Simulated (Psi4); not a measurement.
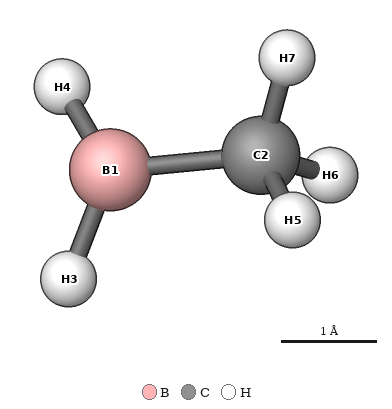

Fig. 1: The input geometry (ball-and-stick view, seen at a tilt; atoms are numbered from 1 in the order of the input).

# Run report: CH₅B (charge −1), excited-state calculation

System: CH₅B, charge −1, multiplicity 2, SMILES [BH2-]C.
Method: TDA (BP86)/6-31G*, UKS (Psi4 1.11).

The geometry was optimised with BP86/6-31G*.

### The input (calc.in)
```python
memory 1.6 GB

molecule m {
  -1 2
  B
  C 1 R2
  H 1 R3 2 A3
  H 1 R4 3 A4 2 D4
  H 2 R5 1 A5 3 D5
  H 2 R6 5 A6 1 D6
  H 2 R7 5 A7 6 D7

  R2 = 1.629695
  R3 = 1.240022
  A3 = 117.32546
  R4 = 1.240024
  A4 = 115.96016
  D4 = 145.71422
  R5 = 1.117167
  A5 = 113.17731
  D5 = -47.6821
  R6 = 1.13021
  A6 = 103.87272
  D6 = -127.24526
  R7 = 1.117167
  A7 = 105.06278
  D7 = -108.79737
}

set {
  basis     6-31G*
  reference uks
  save_jk   true
}

from psi4.driver.procrouting.response.scf_response import tdscf_excitations
energy_value, wavefunction = energy('bp86', return_wfn=True)
states = tdscf_excitations(wavefunction, states=6, tda=True)
```

Run on 1 thread of Intel Xeon (Granite Rapids), 64 GiB of memory available, shared host.

Run as:
```bash
psi4 -i calc.in -o calc.out -n 1
```

### Log
```
Psi4 1.11 release

   => Loading Basis Set <=

    Name: 6-31G*
    Role: ORBITAL
    Keyword: BASIS

         ---------------------------------------------------------
                                   SCF
                              UKS Reference
                        1 Threads,   1525 MiB Core
         ---------------------------------------------------------

  ==> Geometry <==

    Molecular point group: c1
    Full point group: C1

    Geometry (in Angstrom), charge = -1, multiplicity = 2:

       Center              X                  Y                   Z               Mass
    ------------   -----------------  -----------------  -----------------  -----------------
         B            0.021719532908    -0.006796773109    -0.881702433539    11.009305360000
         C            0.021719532908    -0.006796773109     0.747992566461    12.000000000000
         H            0.021719532908     1.094855312388    -1.450927558605     1.007825032230
         H           -0.606329252705    -0.911902139188    -1.450911112111     1.007825032230
         H            0.781106081246     0.684625616766     1.187684793901     1.007825032230
         H           -0.943794949564     0.295380101909     1.251823455194     1.007825032230
         H            0.251427430952    -1.007784111614     1.187675106047     1.007825032230

  Running in c1 symmetry.

  Rotational constants: A =      3.03707  B =      0.65556  C =      0.60661 [cm^-1]
  Rotational constants: A =  91049.10806  B =  19653.15729  C =  18185.76085 [MHz]
  Nuclear repulsion =   30.692867502851588

  Charge       = -1
  Multiplicity = 2
  Electrons    = 17
  Nalpha       = 9
  Nbeta        = 8

  ==> Algorithm <==

  SCF Algorithm Type is DF.
  DIIS enabled.
  MOM disabled.
  Fractional occupation disabled.
  Guess Type is SAD.
  Energy threshold   = 1.00e-06
  Density threshold  = 1.00e-06
  Integral threshold = 1.00e-12

  ==> Primary Basis <==

  Basis Set: 6-31G*
    Blend: 6-31G*
    Number of shells: 22
    Number of basis functions: 40
    Number of Cartesian functions: 40
    Spherical Harmonics?: false
    Max angular momentum: 2

  ==> DFT Potential <==

   => LibXC <=

    Version 7.1.2

   => Composite Functional: BP86 <=

    BP86 GGA Exchange-Correlation Functional

    Deriv               =              1
    GGA                 =           TRUE
    Meta                =          FALSE

    Exchange Hybrid     =          FALSE
    MP2 Hybrid          =          FALSE

   => Exchange Functionals <=

    1.0000     XC_GGA_X_B88

   => Correlation Functionals <=

    1.0000     XC_GGA_C_P86

   => LibXC Density Thresholds  <==

    XC_GGA_C_P86:  1.00E-15
    XC_GGA_X_B88:  1.00E-15

   => Molecular Quadrature <=

    Radial Scheme          =       TREUTLER
    Pruning Scheme         =           NONE
    Nuclear Scheme         =       TREUTLER

    Blocking Scheme        =         OCTREE
    BS radius alpha        =              1
    Pruning alpha          =              1
    Radial Points          =             75
    Spherical Points       =            302
    Total Points           =         151725
    Total Blocks           =           1194
    Max Points             =            256
    Max Functions          =             40
    Weights Tolerance      =       1.00E-15

   => Loading Basis Set <=

    Name: (6-31G* AUX)
    Role: JKFIT
    Keyword: DF_BASIS_SCF

  ==> Integral Setup <==

  DFHelper Memory: AOs need 0.004 GiB; user supplied 0.947 GiB.
  SCF_SUBTYPE=INCORE selected. In-core MEM_DF algorithm will be used.
  Using in-core AOs.

  ==> MemDFJK: Density-Fitted J/K Matrices <==

    J tasked:                   Yes
    K tasked:                    No
    wK tasked:                   No
    Memory [MiB]:               969
    Algorithm:                 Core
    Schwarz Cutoff:           1E-12
    Mask sparsity (%):       0.0000
    Fitting Condition:        1E-10

   => Auxiliary Basis Set <=

  Basis Set: (6-31G* AUX)
    Blend: CC-PVDZ-JKFIT
    Number of shells: 93
    Number of basis functions: 287
    Number of Cartesian functions: 287
    Spherical Harmonics?: false
    Max angular momentum: 3

  Cached 100.0% of DFT collocation blocks in 0.171 [GiB].

  Minimum eigenvalue in the overlap matrix is 1.2992341756E-02.
  Reciprocal condition number of the overlap matrix is 2.1259169860E-03.
    Using symmetric orthogonalization.

  ==> Pre-Iterations <==

  SCF Guess: Superposition of Atomic Densities via on-the-fly atomic UHF (no occupation information).

   -------------------------
    Irrep   Nso     Nmo
   -------------------------
     A         40      40
   -------------------------
    Total      40      40
   -------------------------

  ==> Iterations <==

                           Total Energy        Delta E     RMS |[F,P]|

   @DF-UKS iter SAD:   -65.31283051813185   -6.53128e+01   0.00000e+00
   @DF-UKS iter   1:   -65.48249178017115   -1.69661e-01   2.02590e-02 ADIIS/DIIS
   @DF-UKS iter   2:   -65.14592222602639    3.36570e-01   2.58842e-02 ADIIS/DIIS
   @DF-UKS iter   3:   -65.88259709571824   -7.36675e-01   1.91310e-03 ADIIS/DIIS
   @DF-UKS iter   4:   -65.88512079319014   -2.52370e-03   1.24021e-03 ADIIS/DIIS
   @DF-UKS iter   5:   -65.88670588837044   -1.58510e-03   1.30674e-04 ADIIS/DIIS
   @DF-UKS iter   6:   -65.88672568682910   -1.97985e-05   2.36374e-05 DIIS
   @DF-UKS iter   7:   -65.88672646419032   -7.77361e-07   4.85167e-06 DIIS
   @DF-UKS iter   8:   -65.88672649676145   -3.25711e-08   2.07501e-06 DIIS
   @DF-UKS iter   9:   -65.88672650322252   -6.46106e-09   3.06174e-07 DIIS
  Energy and wave function converged.

  ==> Post-Iterations <==

   Electrons on quadrature grid:
      Nalpha   =    9.0000096722 ; deviation = 9.672e-06
      Nbeta    =    7.9999975433 ; deviation = -2.457e-06
      Ntotal   =   17.0000072155 ; deviation = 7.215e-06

   @Spin Contamination Metric:   3.311150346E-03
   @S^2 Expected:                7.500000000E-01
   @S^2 Observed:                7.533111503E-01
   @S   Expected:                5.000000000E-01
   @S   Observed:                5.000000000E-01

    Orbital Energies [Eh]
    ---------------------

    Alpha Occupied:

       1A     -9.669767     2A     -6.213943     3A     -0.385845
       4A     -0.155816     5A     -0.122446     6A     -0.116096
       7A     -0.017688     8A     -0.002186     9A      0.158741

    Alpha Virtual:

      10A      0.282890    11A      0.333754    12A      0.338493
      13A      0.383501    14A      0.416984    15A      0.431604
      16A      0.647906    17A      0.656840    18A      0.665076
      19A      0.714752    20A      0.797468    21A      0.829193
      22A      0.879486    23A      1.017838    24A      1.032570
      25A      1.083644    26A      1.117031    27A      1.120318
      28A      1.398050    29A      1.509022    30A      1.519199
      31A      1.730524    32A      1.799179    33A      1.845842
      34A      2.079236    35A      2.167782    36A      2.409916
      37A      2.427981    38A      2.539131    39A      3.669404
      40A      4.374417

    Beta Occupied:

       1A     -9.670373     2A     -6.206352     3A     -0.383915
       4A     -0.137764     5A     -0.121277     6A     -0.111274
       7A     -0.012461     8A      0.002937

    Beta Virtual:

       9A      0.236010    10A      0.286500    11A      0.334419
      12A      0.346935    13A      0.401260    14A      0.431029
      15A      0.449713    16A      0.659119    17A      0.666533
      18A      0.724720    19A      0.749426    20A      0.804593
      21A      0.834833    22A      0.896863    23A      1.022938
      24A      1.033836    25A      1.087349    26A      1.123666
      27A      1.137726    28A      1.407448    29A      1.545076
      30A      1.565290    31A      1.803520    32A      1.812802
      33A      1.855193    34A      2.104018    35A      2.173655
      36A      2.414684    37A      2.429063    38A      2.545565
      39A      3.705008    40A      4.375030

    Final Occupation by Irrep:
              A
    DOCC [     8 ]
    SOCC [     1 ]
    NA   [     9 ]
    NB   [     8 ]

  @DF-UKS Final Energy:   -65.88672650322252

   => Energetics <=

    Nuclear Repulsion Energy =             30.6928675028515876
    One-Electron Energy =                -151.7163197926252849
    Two-Electron Energy =                  66.6544314896383838
    DFT Exchange-Correlation Energy =     -11.5177057030871950
    Empirical Dispersion Energy =           0.0000000000000000
    VV10 Nonlocal Energy =                  0.0000000000000000
    Total Energy =                        -65.8867265032225191

  UHF NO Occupations:
  HONO-2 :    7  A 1.9997011
  HONO-1 :    8  A 1.9989611
  HONO-0 :    9  A 1.0000000
  LUNO+0 :   10  A 0.0010389
  LUNO+1 :   11  A 0.0002989
  LUNO+2 :   12  A 0.0002276
  LUNO+3 :   13  A 0.0000858

Computation Completed

Properties will be evaluated at   0.000000,   0.000000,   0.000000 [a0]

Properties computed using the SCF density matrix

 Multipole Moments:

 ------------------------------------------------------------------------------------
     Multipole            Electronic (a.u.)      Nuclear  (a.u.)        Total (a.u.)
 ------------------------------------------------------------------------------------

 L = 1.  Multiply by 2.5417464519 to convert [e a0] to [Debye]
 Dipole X            :          0.4893914           -0.4855770            0.0038143
 Dipole Y            :         -0.1531441            0.1519534           -0.0011907
 Dipole Z            :         -0.1426059            1.5208287            1.3782229
 Magnitude           :                                                    1.3782287

 ------------------------------------------------------------------------------------

	total time  =          2 seconds =       0.03 minutes

******************************************************************************************
**********                               WARNING                                **********
**********       The names of excited state variables changed between 1.5       **********
**********     and 1.6. For a quick solution, remove the symmetry specifier     **********
**********   from the variable name. For full details, see 'Notes on Psivars'   **********
**********                        in the documentation.                         **********
******************************************************************************************

         ---------------------------------------------------------
                         TDSCF excitation energies
         ---------------------------------------------------------

  ==> Options <==

     Residual threshold  : 1.0000e-04
     Initial guess       : denominators
     Reference           : UHF
     Solver type         : TDA (Davidson)

  ==> Requested Excitations <==

      6 singlet states with A symmetry

  ==> Seeking the lowest 6 singlet states with A symmetry

                         Generalized Davidson Solver

  ==> Options <==

    Max number of iterations        = 60
    Eigenvector tolerance           = 1.0000e-04
    Max number of expansion vectors = 1200

  => Iterations <=
                           Max[D[value]]     Max[|R|]   # vectors
  DavidsonSolver iter   1:   2.45150e-01  4.25664e-02     24
  DavidsonSolver iter   2:   1.73525e-03  1.35585e-02     30
  DavidsonSolver iter   3:   1.99931e-04  2.06225e-03     36
  DavidsonSolver iter   4:   6.63642e-06  2.38916e-04     42
  DavidsonSolver iter   5:   8.74519e-08  5.73567e-05     44      Converged

******************************************************************************************
**********                               WARNING                                **********
**********  Length-gauge rotatory strengths are **NOT** gauge-origin invariant  **********
******************************************************************************************

                                    Excitation Energy         Total Energy        Oscillator Strength             Rotatory Strength
     #   Sym: GS->ES (Trans)        au              eV              au          au (length)    au (velocity)    au (length)    au (velocity)
    ---- -------------------- --------------- --------------- --------------- --------------- --------------- --------------- ---------------
     1        A->A (1 A)       0.12236         3.32959        -65.76437        0.0048          0.0043          0.0000         -0.0000
     2        A->A (1 A)       0.17344         4.71962        -65.71328        0.0009          0.0008         -0.0000         -0.0000
     3        A->A (1 A)       0.18126         4.93232        -65.70547        0.0627          0.0440         -0.0000         -0.0000
     4        A->A (1 A)       0.22434         6.10462        -65.66239        0.0155          0.0095          0.0000          0.0000
     5        A->A (1 A)       0.22542         6.13390        -65.66131        0.0005          0.0007         -0.0000         -0.0000
     6        A->A (1 A)       0.24355         6.62732        -65.64318        0.0029          0.0003          0.0000          0.0000

Contributing excitations
Only contributions with abs(coeff) > 1.00e-01 will be printed:

Excited State    1 (1 A):   0.12236 au   372.37 nm f = 0.0048
Alpha orbitals:
  Sums of squares: Xssq =  9.988975e-01
      9a (a) ->  10a (a)    0.999175 (99.835%)
Beta orbitals:
  Sums of squares: Xssq =  1.102490e-03

Excited State    2 (1 A):   0.17344 au   262.70 nm f = 0.0009
Alpha orbitals:
  Sums of squares: Xssq =  9.989275e-01
      9a (a) ->  11a (a)    0.999388 (99.878%)
Beta orbitals:
  Sums of squares: Xssq =  1.072515e-03

Excited State    3 (1 A):   0.18126 au   251.37 nm f = 0.0627
Alpha orbitals:
  Sums of squares: Xssq =  9.944650e-01
      9a (a) ->  12a (a)   -0.993897 (98.783%)
Beta orbitals:
  Sums of squares: Xssq =  5.534990e-03

Excited State    4 (1 A):   0.22434 au   203.10 nm f = 0.0155
Alpha orbitals:
  Sums of squares: Xssq =  9.122074e-01
      9a (a) ->  13a (a)    0.948519 (89.969%)
Beta orbitals:
  Sums of squares: Xssq =  8.779259e-02
      4a (b) ->   9a (b)   -0.128266 ( 1.645%)
      7a (b) ->   9a (b)   -0.257198 ( 6.615%)

Excited State    5 (1 A):   0.22542 au   202.13 nm f = 0.0005
Alpha orbitals:
  Sums of squares: Xssq =  5.640980e-02
      9a (a) ->  14a (a)   -0.232085 ( 5.386%)
Beta orbitals:
  Sums of squares: Xssq =  9.435902e-01
      8a (b) ->   9a (b)    0.970727 (94.231%)

Excited State    6 (1 A):   0.24355 au   187.08 nm f = 0.0029
Alpha orbitals:
  Sums of squares: Xssq =  9.145777e-02
      9a (a) ->  13a (a)    0.262181 ( 6.874%)
      9a (a) ->  15a (a)    0.140251 ( 1.967%)
Beta orbitals:
  Sums of squares: Xssq =  9.085422e-01
      7a (b) ->   9a (b)    0.950838 (90.409%)

******************************************************************************************
**********                               WARNING                                **********
**********       The names of excited state variables changed between 1.5       **********
**********     and 1.6. For a quick solution, remove the symmetry specifier     **********
**********   from the variable name. For full details, see 'Notes on Psivars'   **********
**********                        in the documentation.                         **********
******************************************************************************************

    Psi4 run time: 0:00:08.23
```

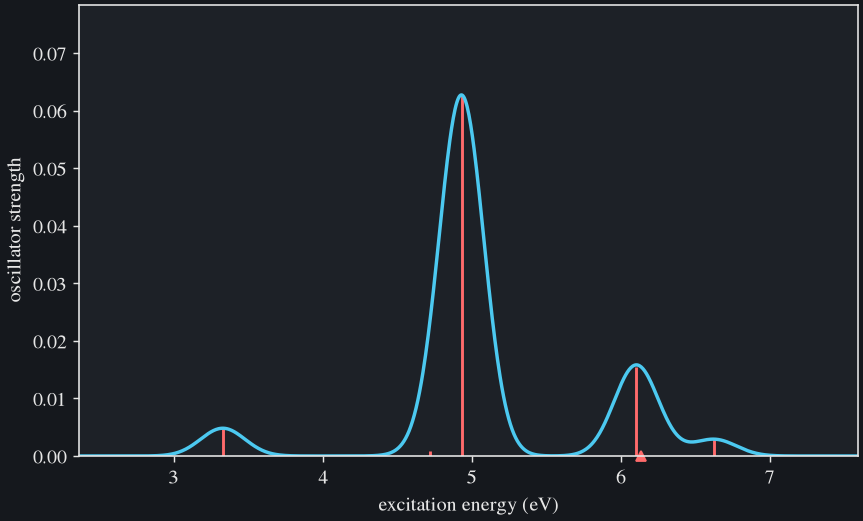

Fig. 2: Computed excitations as sticks (degenerate states added up, dark ones marked on the axis), with a Gaussian envelope of 0.35 eV full width at half maximum, scaled to the tallest. Of the 6 states the lowest lies at 3.33 eV (f = 0.005); the strongest line is at 4.93 eV, or 251 nm (f = 0.063).

### Summary

```tsv
quantity	value
outcome	converged
total energy	−65.886727 hartree
basis functions	40
⟨S²⟩	0.753
lowest excitation	3.33 eV
wall time	9.3 s
peak memory	0.39 GiB
```

### Notes

The record of the run, not the program, notes: unbound anion.
